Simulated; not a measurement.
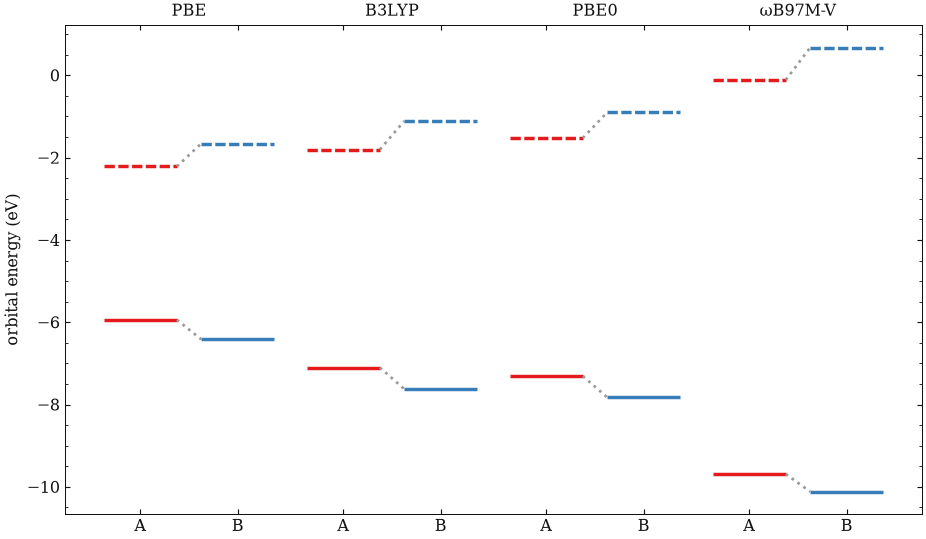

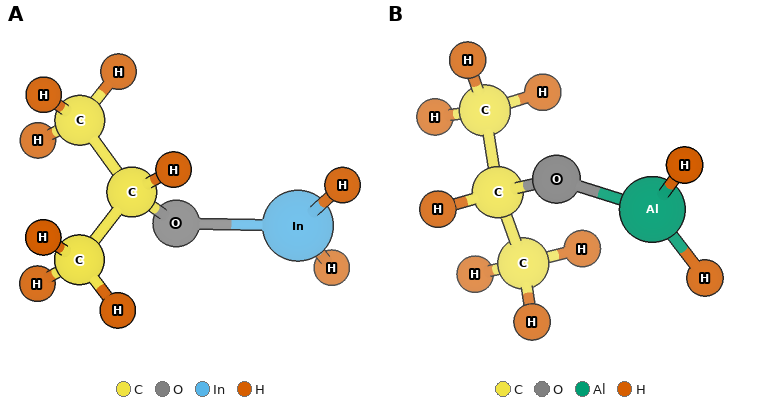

One change: A, C₃H₉InO (SMILES CC(C)[O][InH2]), becomes B, C₃H₉AlO (SMILES CC(C)[O][AlH2]). InH₂ on O is replaced by AlH₂. HOMO (solid) and LUMO (dashed) computed in def2-TZVPP at PBE0-D4/def2-TZVP geometries, both minima by their frequencies, gas phase. Empty levels above zero depend strongly on the basis.

**What does the change do to HOMO and LUMO?**

PBE: the HOMO falls by 0.47 eV, the LUMO rises by 0.56 eV, and the separation goes from 3.73 to 4.76 eV. B3LYP: the HOMO falls by 0.52 eV, the LUMO rises by 0.69 eV, and the separation goes from 5.30 to 6.51 eV. PBE0: the HOMO falls by 0.52 eV, the LUMO rises by 0.63 eV, and the separation goes from 5.79 to 6.93 eV. ωB97M-V: the HOMO falls by 0.43 eV, the LUMO rises by 0.78 eV, and the separation goes from 9.58 to 10.79 eV.

**Do the functionals agree on the effect?**

They agree on the direction for both levels; the HOMO shift lies between −0.52 and −0.43 eV and the LUMO shift between 0.56 and 0.78 eV, while the separations themselves differ by up to 6.0 eV between functionals.

Known limits of this run: core potentials past krypton; spin-orbit coupling is left out, and with In it can shift these values; one conformer of each flexible molecule.
